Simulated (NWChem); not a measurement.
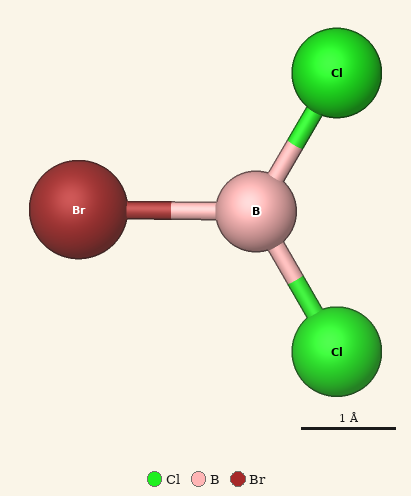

**Figure 1.** The input geometry (ball-and-stick view, seen on its broad side). Bond lengths as drawn: B–Br 1.90 Å and B–Cl 1.73 Å.

**BBrCl$_{2}$: single-point calculation**

The run: single-point calculation of BBrCl$_{2}$, multiplicity 3. Method and program: HF/cc-pVDZ, UHF (NWChem 7.3.0).

The run did not end well. The geometry is that of the parent species in another charge or spin state. The geometry comes from this level: PBE0-D4/def2-TZVP.

**Input**
```
start m1
title "BBrCl2 hf"
memory total 2200 mb

geometry units angstrom noautosym nocenter noautoz
   Cl    0.582100    0.666000    1.510800
   B     0.037200   -0.038100    0.022100
   Cl    0.444300   -1.679200   -0.365600
   Br   -1.008100    0.991100   -1.187600
end

basis "ao basis" spherical bse
   * library cc-pVDZ
end

scf
   nopen 2
   uhf
   thresh 1e-08
   maxiter 80
end

task scf energy
```

Machine: 1 thread of INTEL XEON PLATINUM @ 2.30GHz (Emerald Rapids), 24 GiB of memory available, shared host.

Launched with:
```bash
nwchem m1.nw > m1.out
```

**Output**
```
Northwest Computational Chemistry Package (NWChem) 7.3.0
             --------------------------------------------------------

           Job information
           ---------------

    nwchem branch   = 7.3.0
    use scalapack   = T
    input           = m1.nw
    prefix          = m1.
    data base       = ./m1.db
    status          = startup
    nproc           =        1

           Memory information
           ------------------

    heap     =     72089596 doubles =      550.0 Mbytes
    stack    =     72089601 doubles =      550.0 Mbytes
    global   =    144179200 doubles =     1100.0 Mbytes (distinct from heap & stack)
    total    =    288358397 doubles =     2200.0 Mbytes
    verify   = yes
    hardfail = no

           Directory information
           ---------------------

  0 permanent = .
  0 scratch   = .

                                NWChem Input Module
                                -------------------

                                     BBrCl2 hf
                                     ---------

 Scaling coordinates for geometry "geometry" by  1.889725989
 (inverse scale =  0.529177249)

                             Geometry "geometry" -> ""
                             -------------------------

 Output coordinates in angstroms (scale by  1.889725989 to convert to a.u.)

  No.       Tag          Charge          X              Y              Z
 ---- ---------------- ---------- -------------- -------------- --------------
    1 Cl                  17.0000     0.58210000     0.66600000     1.51080000
    2 B                    5.0000     0.03720000    -0.03810000     0.02210000
    3 Cl                  17.0000     0.44430000    -1.67920000    -0.36560000
    4 Br                  35.0000    -1.00810000     0.99110000    -1.18760000

      Atomic Mass
      -----------

      Cl                34.968850
      B                 11.009310
      Br                79.916500

 Effective nuclear repulsion energy (a.u.)     351.4092545731

            Nuclear Dipole moment (a.u.)
            ----------------------------
        X                 Y               Z
 ---------------- ---------------- ----------------
   -33.3512070547    32.6423708363   -41.5495942835

            XYZ format geometry
            -------------------
     4
 geometry
 Cl                    0.58210000     0.66600000     1.51080000
 B                     0.03720000    -0.03810000     0.02210000
 Cl                    0.44430000    -1.67920000    -0.36560000
 Br                   -1.00810000     0.99110000    -1.18760000

 ==============================================================================
                                internuclear distances
 ------------------------------------------------------------------------------
       center one      |      center two      | atomic units |  angstroms
 ------------------------------------------------------------------------------
    2 B                |   1 Cl               |     3.27795  |     1.73462
    3 Cl               |   2 B                |     3.27814  |     1.73472
    4 Br               |   2 B                |     3.59310  |     1.90139
 ------------------------------------------------------------------------------
                         number of included internuclear distances:          3
 ==============================================================================

 ==============================================================================
                                 internuclear angles
 ------------------------------------------------------------------------------
        center 1       |       center 2       |       center 3       |  degrees
 ------------------------------------------------------------------------------
    1 Cl               |   2 B                |   3 Cl               |   120.14
    1 Cl               |   2 B                |   4 Br               |   119.93
    3 Cl               |   2 B                |   4 Br               |   119.93
 ------------------------------------------------------------------------------
                            number of included internuclear angles:          3
 ==============================================================================

 Summary of "ao basis" -> "" (spherical)
 ------------------------------------------------------------------------------
       Tag                 Description            Shells   Functions and Types
 ---------------- ------------------------------  ------  ---------------------
 *                          cc-pVDZ                   on all atoms

                      Basis "ao basis" -> "ao basis" (spherical)
                      -----
  [basis functions not shown]

 Summary of "ao basis" -> "ao basis" (spherical)
 ------------------------------------------------------------------------------
       Tag                 Description            Shells   Functions and Types
 ---------------- ------------------------------  ------  ---------------------
 Cl                         cc-pVDZ                  8       18   4s3p1d
 B                          cc-pVDZ                  6       14   3s2p1d
 Br                         cc-pVDZ                 11       27   5s4p2d

                                 NWChem SCF Module
                                 -----------------

                                     BBrCl2 hf

  ao basis        = "ao basis"
  functions       =    77
  atoms           =     4
  alpha electrons =    38
  beta  electrons =    36
  charge          =   0.00
  wavefunction    = UHF
  input vectors   = atomic
  output vectors  = ./m1.movecs
  use symmetry    = F
  symmetry adapt  = F

 Summary of "ao basis" -> "ao basis" (spherical)
 ------------------------------------------------------------------------------
       Tag                 Description            Shells   Functions and Types
 ---------------- ------------------------------  ------  ---------------------
 Cl                         cc-pVDZ                  8       18   4s3p1d
 B                          cc-pVDZ                  6       14   3s2p1d
 Br                         cc-pVDZ                 11       27   5s4p2d

 Forming initial guess at       0.1s

      Superposition of Atomic Density Guess
      -------------------------------------

 Sum of atomic energies:       -3515.85511959

      Non-variational initial energy
      ------------------------------

 Total energy =   -3516.963635
 1-e energy   =   -5585.103648
 2-e energy   =    1716.730759
 HOMO         =      -0.377119
 LUMO         =       0.043506

 Starting SCF solution at       3.5s

 ----------------------------------------------
         Quadratically convergent UHF

 Convergence threshold     :          1.000E-08
 Maximum no. of iterations :           80
 Integral*density screening:          1.000E-10
 ----------------------------------------------

              iter       energy          gnorm     gmax       time
             ----- ------------------- --------- --------- --------
                 1    -3515.9300800219  4.58D-01  1.14D-01      8.5
                 2    -3515.9720046767  2.16D-01  6.78D-02     13.4
  ga_iter_lsolve: convergence stagnant ... aborting solve

 Disabled NR: increased maxiter to  90

                 3    -3515.9827465407  1.38D-01  3.41D-02     34.5
                 4    -3515.9900256601  8.42D-02  2.34D-02     44.2
                 5    -3515.9918352559  5.22D-02  1.40D-02     54.0
                 6    -3515.9924456648  1.57D-02  2.94D-03     58.8
                 7    -3515.9925063082  7.91D-03  1.82D-03     68.7
                 8    -3515.9925187275  2.37D-03  5.71D-04     73.6
                 9    -3515.9925203311  1.32D-03  1.95D-04     83.4
                10    -3515.9925207555  5.34D-04  1.14D-04     93.3
                11    -3515.9925208019  1.68D-04  3.06D-05     98.2
                12    -3515.9925208078  6.21D-05  1.33D-05    103.1
                13    -3515.9925208089  2.40D-05  7.38D-06    112.9
                14    -3515.9925208091  1.14D-05  3.24D-06    117.8
                15    -3515.9925208092  6.82D-06  1.39D-06    127.6
                16    -3515.9925208091  2.60D-06  4.89D-07    132.5
                17    -3515.9925208092  1.86D-06  3.38D-07    142.3
                18    -3515.9925208092  6.21D-07  1.42D-07    147.1
                19    -3515.9925208092  5.57D-07  1.11D-07    156.9
                20    -3515.9925208092  4.07D-07  6.75D-08    171.9
                21    -3515.9925208092  2.06D-07  4.44D-08    176.7
                22    -3515.9925208092  7.58D-08  1.45D-08    186.4
                23    -3515.9925208092  3.93D-08  5.58D-09    196.2
                24    -3515.9925208092  2.02D-08  3.55D-09    206.1
```

**Outcome**

| quantity | value |
| --- | --- |
| outcome | stopped at the time limit |
| basis functions | 77 |
| wall time | 3.6 min |
| peak memory | 0.1 GiB |

The run was cut off by its time limit, so the output is incomplete.
